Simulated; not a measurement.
AlGaAs$_{2}$: single-point calculation

System: AlGaAs$_{2}$ (Pmn2₁, 8 atoms in the cell).
Method: DFT, r2SCAN, plane waves, PAW.

The structure was built on a prototype by a generator; it need not be a known phase. The run did not end well. The geometry comes from this level: r2SCAN. Figures and captions count atoms from 1; the log counts them from 0 in places.

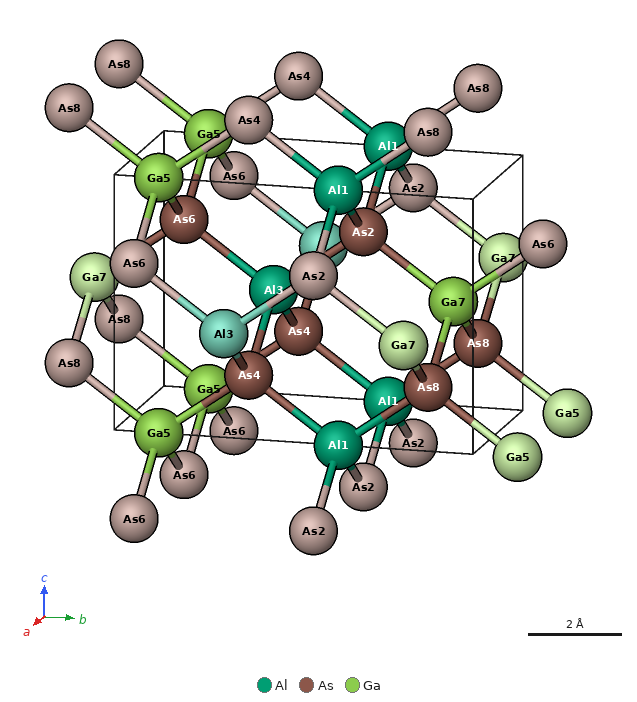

Fig. 1: The structure as given in the input (ball-and-stick view of the cell of the calculation, seen slightly off an axis; neighbours outside the cell are drawn fainter; atoms are numbered from 1 in the order of the input). An atom can appear more than once, as a periodic image. Near neighbours in the periodic cell (some may lie outside the picture): Al has 4 As at 2.45 to 2.46 Å; As has 3 Al at 2.45 to 2.46 Å and 1 Ga at 2.46 Å; Ga has 4 As at 2.45 to 2.46 Å; As has 1 Al at 2.46 Å and 3 Ga at 2.45 to 2.46 Å.

## Input
```yaml
crystal:
  lattice:
    - [4.0144087393, 0.0, 0.0]
    - [0.0, 8.0235311362, 0.0]
    - [0.0, 0.0, 5.6686384411]
  atoms:
    - { symbol: Al, position: [0.0, 0.6250312475, -0.0007722801] }
    - { symbol: As, position: [0.5, 0.6249923981, 0.7499316483] }
    - { symbol: Al, position: [0.5, 0.3749687525, 0.4992277199] }
    - { symbol: As, position: [0.0, 0.3750076019, 0.2499316483] }
    - { symbol: Ga, position: [0.0, 0.1242776404, 0.0004999836] }
    - { symbol: As, position: [0.5, 0.1253042073, 0.7503406482] }
    - { symbol: Ga, position: [0.5, 0.8757223596, 0.5004999836] }
    - { symbol: As, position: [0.0, 0.8746957927, 0.2503406482] }
kpoints:
  mp_grid: { grid: [6, 4, 4] }
hamiltonian:
  xc: r2scan
scf:
  occupations: { method: fixed }
dielectric: {}
```

Machine: 4 threads of AMD EPYC (Zen 3), 24 GiB of memory available, shared host.

Launch command:
```bash
dft run input.yaml --threads 4 --pin off --max-ram 6451MiB --backend cpu --events-out ev --progress --plain --runs-dir out
```

## Output
```
Engine: dft, x86_64-unknown-linux-gnu
Pseudopotentials: kind: paw
Pseudopotential: Al, paw, valence charge 3, recommended cutoff 500 eV (meta_gga), Al.paw
Pseudopotential: As, paw, valence charge 15, recommended cutoff 500 eV (meta_gga), As.paw
Pseudopotential: Ga, paw, valence charge 13, recommended cutoff 500 eV (meta_gga), Ga.paw
Functional definition: r2SCAN
  parameter k0 = 0.174
  parameter k1 = 0.065
  parameter a1 = 4.9479
  exchange = r2scan_x(k0 = k0, k1 = k1, a1 = a1)
  correlation = r2scan_c
Crystal: 8 atoms, lattice volume = 182.585 Å³
Basis set: ecut = 500 eV, 4655 PW (Γ), exchange–correlation on 120×240×192 points (64 copies of the dense FFT grid, shifted against one another)
Bands: 56, of which v1, the nominal top of the filled ones, is band 46 counted from 1 (45 counted from 0)
Symmetry: 4 space group operations
k-points: 52 of 96 (irreducible under 1 space group operation, time reversal used)
Non-local potential: Al, projectors of the file, l = 0: 2, l = 1: 2, l = 2: 1
Non-local potential: As, projectors of the file, l = 0: 2, l = 1: 2, l = 2: 3, l = 3: 1
Non-local potential: Ga, projectors of the file, l = 0: 2, l = 1: 2, l = 2: 3, l = 3: 1
PAW form: soft (Blöchl's): semilocal exchange-correlation on the pseudo side does not see the compensation charge
PAW frozen core: Al, regenerated for the run's functional (the file was generated under x = pbe(κ = 0.804, μ = 0.2195149727645171), c = pbe(β = 0.06672455060314922))
PAW frozen core: As, regenerated for the run's functional (the file was generated under x = pbe(κ = 0.804, μ = 0.2195149727645171), c = pbe(β = 0.06672455060314922))
PAW frozen core: Ga, regenerated for the run's functional (the file was generated under x = pbe(κ = 0.804, μ = 0.2195149727645171), c = pbe(β = 0.06672455060314922))
PAW one-centre angular grid: Al, 302 points (default); XC on 160 Gauss nodes
PAW one-centre angular grid: As, 590 points (default); XC on 160 Gauss nodes
PAW one-centre angular grid: Ga, 590 points (default); XC on 160 Gauss nodes
Initial density: superposition of atomic densities (neutral atoms: chi_scale 0, normalization atom), corrected by the library's trained network
Initial wavefunctions: pseudopotential atomic-orbital guess
Functional: x = r2scan, c = r2scan; τ floored in thin density (d = 2e-4 eV/Å³)
SCF iter   1: F=—  HF=-28123.911343 eV  |F-HF|=—  |Δ(HF+E_count)|=         —  Δρ=6.09e-3  dr2=5.06e-2  dr2_τ=2.61e-2  ethr=1.77e-3  ⟨swp⟩=4.8  Hψ=9357  notcnv=0  defer=355
preconditioner: auto → Resta (q_TF=auto, 2.434 Å⁻¹)  ε∞=3.2  [insulator: Δε(μ)=1.667 eV  Ē_g=13.304 eV  n_scr=44 (ndim 8)  ℏωp=19.8 eV  f_vac=0.039  ε∞_Penn≈3.2]
SCF iter   2: F=—  HF=-28123.968710 eV  |F-HF|=—  |Δ(HF+E_count)|=   5.74e-2  Δρ=2.05e-3  dr2=9.00e-3  dr2_τ=1.15e-4  ethr=5.50e-5  ⟨swp⟩=3.0  Hψ=5981  notcnv=0  defer=416
SCF iter   3: F=—  HF=-28123.967420 eV  |F-HF|=—  |Δ(HF+E_count)|=   1.29e-3  Δρ=1.52e-3  dr2=3.40e-3  dr2_τ=2.55e-5  ethr=9.78e-6  ⟨swp⟩=2.0  Hψ=4177  notcnv=0  defer=416
SCF iter   4: F=—  HF=-28123.967273 eV  |F-HF|=—  |Δ(HF+E_count)|=   1.47e-4  Δρ=2.54e-4  dr2=1.08e-4  dr2_τ=3.66e-6  ethr=3.70e-6  ⟨swp⟩=2.2  Hψ=4066  notcnv=0  defer=416
SCF iter   5: F=—  HF=-28123.967251 eV  |F-HF|=—  |Δ(HF+E_count)|=   2.19e-5  Δρ=1.22e-4  dr2=2.54e-5  dr2_τ=4.53e-7  ethr=1.18e-7  ⟨swp⟩=2.0  Hψ=5113  notcnv=0  defer=400
SCF iter   6: F=—  HF=-28123.967261 eV  |F-HF|=—  |Δ(HF+E_count)|=   1.01e-5  Δρ=3.73e-5  dr2=4.37e-6  dr2_τ=4.55e-8  ethr=2.76e-8  ⟨swp⟩=3.0  Hψ=5113  notcnv=0  defer=199
SCF iter   7: F=—  HF=-28123.967247 eV  |F-HF|=—  |Δ(HF+E_count)|=   1.40e-5  Δρ=1.00e-5  dr2=2.99e-7  dr2_τ=1.70e-9  ethr=4.75e-9  ⟨swp⟩=2.0  Hψ=3375  notcnv=0  defer=192
SCF iter   8: F=—  HF=-28123.967247 eV  |F-HF|=—  |Δ(HF+E_count)|=   1.28e-7  Δρ=2.36e-6  dr2=1.55e-8  dr2_τ=2.50e-10  ethr=3.25e-10  ⟨swp⟩=2.0  Hψ=4069  notcnv=0  defer=192
SCF iter   9: F=—  HF=-28123.967247 eV  |F-HF|=—  |Δ(HF+E_count)|=   1.92e-9  Δρ=8.31e-7  dr2=2.05e-9  dr2_τ=1.70e-11  ethr=1.69e-11  ⟨swp⟩=2.0  Hψ=4593  notcnv=0  defer=192
SCF iter  10: F=—  HF=-28123.967247 eV  |F-HF|=—  |Δ(HF+E_count)|=  3.89e-10  Δρ=2.86e-7  dr2=2.73e-10  dr2_τ=5.04e-12  ethr=2.23e-12  ⟨swp⟩=2.0  Hψ=5113  notcnv=0  defer=192
SCF iter  11: F=-28123.967247 eV  HF=-28123.967247 eV  |F-HF|=1.09e-11  |Δ(HF+E_count)|=  3.09e-10  Δρ=1.04e-7  dr2=1.36e-11  dr2_τ=2.06e-13  ethr=1.00e-12  ⟨swp⟩=10.7  Hψ=12787  notcnv=0
SCF 1 converged in 11 iterations: F = -28123.967247 eV  dr2 = 1.36e-11
  greatest PAW one-centre occupation: 0.999 electrons in one spin orbital (limit 2), on the As atom at site 7 (counted from 0), in its partial waves of l = 2
DFPT response loops at Γ: preconditioner auto → Resta (q_TF=auto, 2.434 Å⁻¹)  ε∞=5.9 (no band partly filled); β = 1.00, the filter's whole step (`scf.mixing.beta` (0.50) is not read by the response loops at its default; to damp them type it under 1.00, their step now; it binds the ground state too); Broyden in place of MSR1
── the response to a field inside a basis, on 14×8×10 k-points: an SCF that follows is theirs, and a resumed run solves both again ──
Bands: 47, of which v1, the nominal top of the filled ones, is band 46 counted from 1 (45 counted from 0)
k-points: 140
Initial density: handed on by an earlier stage of this run
Initial wavefunctions: pseudopotential atomic-orbital guess (no wavefunctions were taken with the density)
Eigensolver: Dense (140 Hₖ)
SCF iter   1: F=—  HF=-28123.798988 eV  |F-HF|=—  |Δ(HF+E_count)|=         —  Δρ=3.66e-4  dr2=1.34e-4  dr2_τ=1.07e-5  ethr=1.00e-1
preconditioner: auto → Resta (q_TF=auto, 2.434 Å⁻¹)  ε∞=4.0  [insulator: Δε(μ)=1.845 eV  Ē_g=11.431 eV  n_scr=44 (ndim 8)  ℏωp=19.8 eV  f_vac=0.035  ε∞_Penn≈4.0]
SCF iter   2: F=—  HF=-28123.799097 eV  |F-HF|=—  |Δ(HF+E_count)|=   1.10e-4  Δρ=2.12e-4  dr2=4.52e-5  dr2_τ=1.65e-6  ethr=1.45e-7
SCF iter   3: F=—  HF=-28123.799146 eV  |F-HF|=—  |Δ(HF+E_count)|=   4.84e-5  Δρ=8.39e-5  dr2=8.83e-6  dr2_τ=2.08e-7  ethr=4.92e-8
SCF iter   4: F=—  HF=-28123.799152 eV  |F-HF|=—  |Δ(HF+E_count)|=   6.04e-6  Δρ=1.63e-5  dr2=4.99e-7  dr2_τ=8.01e-9  ethr=9.60e-9
SCF iter   5: F=-28123.799152 eV  HF=-28123.799152 eV  |F-HF|=2.36e-8  |Δ(HF+E_count)|=   1.43e-7  Δρ=6.00e-6  dr2=6.36e-8  dr2_τ=1.59e-9  ethr=5.42e-10
SCF 1 converged in 5 iterations: F = -28123.799152 eV  dr2 = 6.36e-8
  greatest PAW one-centre occupation: 0.999 electrons in one spin orbital (limit 2), on the As atom at site 3 (counted from 0), in its partial waves of l = 2
DFPT response loops at Γ: preconditioner auto → Resta (q_TF=auto, 2.434 Å⁻¹)  ε∞=5.7 (no band partly filled); β = 1.00, the filter's whole step (`scf.mixing.beta` (0.50) is not read by the response loops at its default; to damp them type it under 1.00, their step now; it binds the ground state too); Broyden in place of MSR1
Step cancelled. What follows is not a result of the run: it is the report of the run's own solve, on kpoints, which converged after 11 SCF iterations.
Free energy (F): -28123.967247 eV
Harris-Foulkes:  -28123.967247 eV  (|F-HF|=1.09e-11)
Internal energy: -28123.967247 eV  (E = F + TS)
E sigma→0 (E₀):  -28123.967247 eV
Fermi energy:    6.943798 eV
--- Per-component energies (eV) ---
  E_band       = -1238.104531
  E_kinetic    = 690.468097
  E_local      = -12886.851577  (includes V_loc(G=0)·N_el)
  E_nonlocal   = -1805.827879
  E_hartree    = 6618.537221
  E_xc         = -495.400569
  E_vxc        = -518.796694  (∫ρ·V_xc dr)
  E_paw        = -12346.987944  (= ΣΔE_a)
  E_vpaw       = 19.739210  (= ΣTr[D̂ρ^β])
  E_aug_tail   = -0.000099  (compensation charges beyond the density's cutoff)
  E_vtau       = 26.089755  (kinetic-family band-sum trace: ∫τ·v_τ [+ j·A + Jᵃ·Aᵃ] dr)
  E_ewald      = -7890.648511
  E_core_change = -7.255987  (= ΣΔE_core)
  E_smearing   = -0.000000  (= −TS)
  E_closure    = 0.000000  (closes the sum)
  Σ components = -28123.967247   (vs F -28123.967247, Δ=0.00e0)
--- Band table (eV; the first three rows and the last of 52) ---
  k-point 0: bands = ["-28.5139", "-28.5132", "-28.5131", "-28.5123", "-28.4913", "-28.4907", "-28.4883", "-28.4880", "-28.4872", "-28.4869", "-28.3557", "-28.3550", "-28.3442", "-28.3435", "-28.3426", "-28.3421", "-28.3251", "-28.3247", "-28.3242", "-28.3241", "-8.1316", "-8.0838", "-8.0654", "-8.0421", "-8.0294", "-8.0164", "-7.9845", "-7.9712", "-7.9702", "-7.9642", "-5.7794", "-4.2281", "-4.2092", "-3.4489", "0.5797", "1.7724", "1.9384", "3.7794", "3.7855", "4.4471", "4.4598", "5.8362", "5.8480", "6.9384", "6.9419", "6.9438", "8.6785", "8.7183", "9.1923", "10.4628", "10.5083", "11.3067", "11.3118", "11.3158", "13.1573", "13.1802"]
  k-point 1: bands = ["-28.5138", "-28.5133", "-28.5130", "-28.5124", "-28.4913", "-28.4908", "-28.4883", "-28.4880", "-28.4872", "-28.4870", "-28.3556", "-28.3551", "-28.3441", "-28.3436", "-28.3425", "-28.3422", "-28.3251", "-28.3247", "-28.3242", "-28.3241", "-8.1256", "-8.0919", "-8.0622", "-8.0391", "-8.0374", "-8.0212", "-7.9818", "-7.9721", "-7.9684", "-7.9644", "-5.5470", "-4.2084", "-4.1590", "-3.9503", "0.9297", "1.1401", "1.7759", "4.6909", "4.6950", "4.7891", "4.8420", "5.4288", "5.8596", "5.8875", "6.3635", "6.3786", "8.8898", "9.5394", "9.5841", "10.1435", "10.5517", "10.7108", "11.9435", "11.9525", "12.1555", "12.2590"]
  k-point 2: bands = ["-28.5135", "-28.5135", "-28.5127", "-28.5127", "-28.4910", "-28.4910", "-28.4881", "-28.4881", "-28.4871", "-28.4871", "-28.3553", "-28.3553", "-28.3438", "-28.3438", "-28.3424", "-28.3424", "-28.3249", "-28.3249", "-28.3242", "-28.3242", "-8.1098", "-8.1098", "-8.0520", "-8.0520", "-8.0310", "-8.0310", "-7.9762", "-7.9762", "-7.9658", "-7.9658", "-4.8975", "-4.8975", "-4.1021", "-4.1021", "0.7013", "0.7013", "3.3312", "3.3312", "5.3741", "5.3741", "5.3938", "5.3938", "5.9403", "5.9403", "5.9449", "5.9449", "8.7646", "8.7646", "9.6946", "9.6946", "10.9157", "10.9157", "11.9638", "11.9638", "12.0101", "12.0101"]
  k-point 51: bands = ["-28.5132", "-28.5132", "-28.5124", "-28.5124", "-28.4906", "-28.4906", "-28.4880", "-28.4880", "-28.4874", "-28.4874", "-28.3549", "-28.3549", "-28.3437", "-28.3437", "-28.3428", "-28.3428", "-28.3246", "-28.3246", "-28.3237", "-28.3237", "-8.1244", "-8.1244", "-8.0488", "-8.0488", "-8.0231", "-8.0231", "-7.9767", "-7.9767", "-7.9673", "-7.9673", "-3.8865", "-3.8865", "-3.7302", "-3.7302", "0.5801", "0.5801", "1.3644", "1.3644", "3.8529", "3.8529", "4.0633", "4.0633", "5.1256", "5.1256", "5.2247", "5.2247", "10.4028", "10.4028", "11.0319", "11.0319", "11.4338", "11.4338", "11.6308", "11.6308", "13.8864", "13.8864"]
End of that report.
Error: SIGTERM received: cancelled by the caller after 207 completed visits to k-points in the stopped stage of the field's basis
```

## What the run reported

| quantity | value |
| --- | --- |
| outcome | stopped at the time limit |
| space group (tolerance 0.01 Å) | Pmn2₁ (31) |
| wall time | 4.4 min (CPU time 17 min) |
| peak memory | 4.2 GiB |

## What went wrong

The run was cut off by its time limit, so the output is incomplete.
